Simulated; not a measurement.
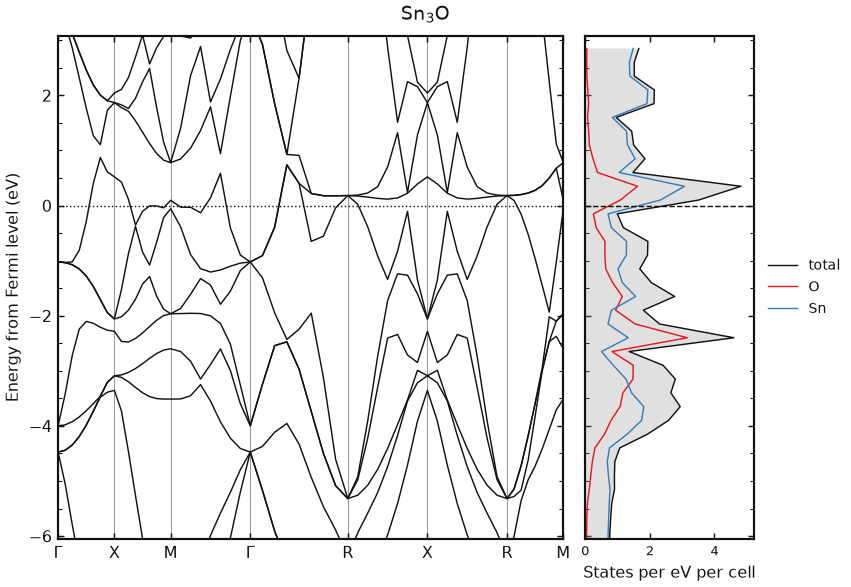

Band structure and density of states of Sn₃O, space group Pm-3m (No. 221), 4 atoms in the cell, a structure borrowed from another compound. Computed with an electronic-structure code: DFT with PBEsol, PAW plane waves, no spin polarisation, 6×6×6 k mesh, 420 eV cutoff. Energies are counted from the Fermi level. The path runs straight from each named point to the next. The partial curves are projected on Löwdin-orthogonalised atomic shells.

A metal: 2 bands cross the Fermi level along this path. Bands cross the Fermi level on every line of the path. At M the nearest levels lie 0.06 eV below and 0.10 eV above the Fermi level. The density of states at the Fermi level isn't well fixed here: it changes fast, and within 0.3 eV it runs from 0.99 to 4.6 per eV and cell.

The structure was built from a prototype or by substitution, so it need not be a known phase.

Run time: the run behind this (4 atoms in its input) took 15 s (wall time) on one thread (processor not recorded). The program was a development build.
